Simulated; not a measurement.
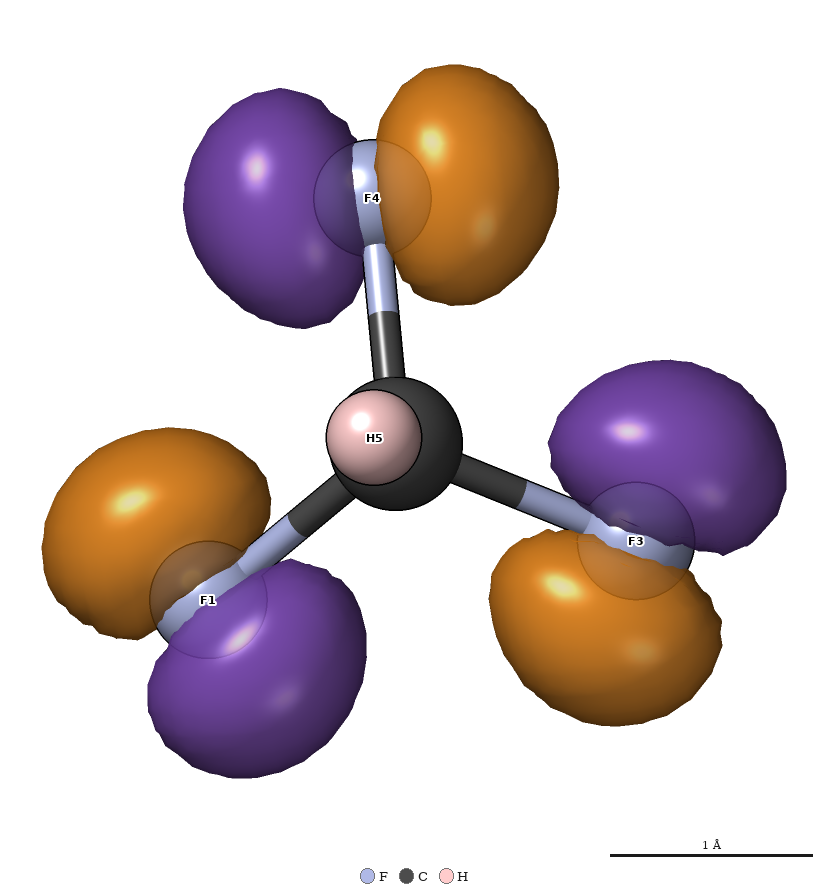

Figure. CHF3. The HOMO−1 at ±0.2 Å⁻³ᐟ² (orange and purple are the two phases), seen across its widest extent.

Geometry: PBE0-D4/def2-TZVP.

Computed with RKS PBE0-D4/def2-TZVPPD.

```yaml
atoms:
  - { symbol: F, position_ang: [1.0605, 0.6306, 0.1924] }
  - { symbol: C, position_ang: [0.0167, -0.0968, 0.6066] }
  - { symbol: F, position_ang: [-1.0885, 0.5655, 0.2467] }
  - { symbol: F, position_ang: [0.0337, -1.2370, -0.0948] }
  - { symbol: H, position_ang: [0.0495, -0.2803, 1.6797] }
```

Where does this orbital lie, and at what energy?

Answer. It lies mainly on F1 (about 30 %), F3 (about 30 %) and F4 (about 30 %); largely a combination of lone pairs on F1, F3 and F4. Its energy is −11.93 eV.

The PBE0-D4/def2-TZVPPD run behind this (5 atoms in its input) needed 0.9 s of wall time on 4 threads of Arm Neoverse V2. The host was shared, so the time is rough. The program was a development build.
